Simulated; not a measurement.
# Band structure of Ga₂Se₂ 3 layers in an electric field

Ga₂Se₂ 3 layers; a = 3.756 Å in the plane. An r²SCAN calculation by the program (a plane-wave cutoff of 500 eV and 12 × 12 × 1 k-points). The field stands at right angles to the layer. Each panel has its zero at its own valence-band top.

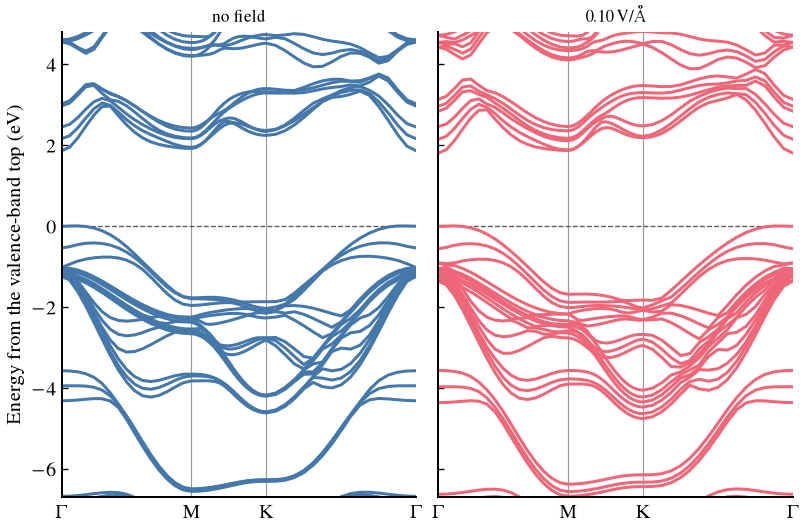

| field | gap on the path (eV) | smallest vertical gap (eV) | valence top | conduction bottom |
| --- | --- | --- | --- | --- |
| no field | 1.85 | 1.86 | between Γ and M (about 13 % of the way from Γ) | Γ |
| 0.10 V/Å | 1.80 | 1.81 | between Γ and M (about 13 % of the way from Γ) | Γ |

The gap on this path is largest with no field, 1.85 eV, and smallest with 0.10 V/Å, 1.80 eV. The run leaves out spin–orbit coupling, which splits some of these bands by up to a few tenths of an eV.

Measured cost of the runs behind these results (r2SCAN-D4, GaSe, 12 atoms, k-mesh 12×12×1, cutoff 500 eV), all on 4 threads of Intel Xeon Platinum 8375C at 2.90GHz (Ice Lake), shared host:

| run | wall time |
| --- | --- |
| SCF, bands and DOS | 1.9 min |
| SCF and bands (altered settings) | 3.9 min |
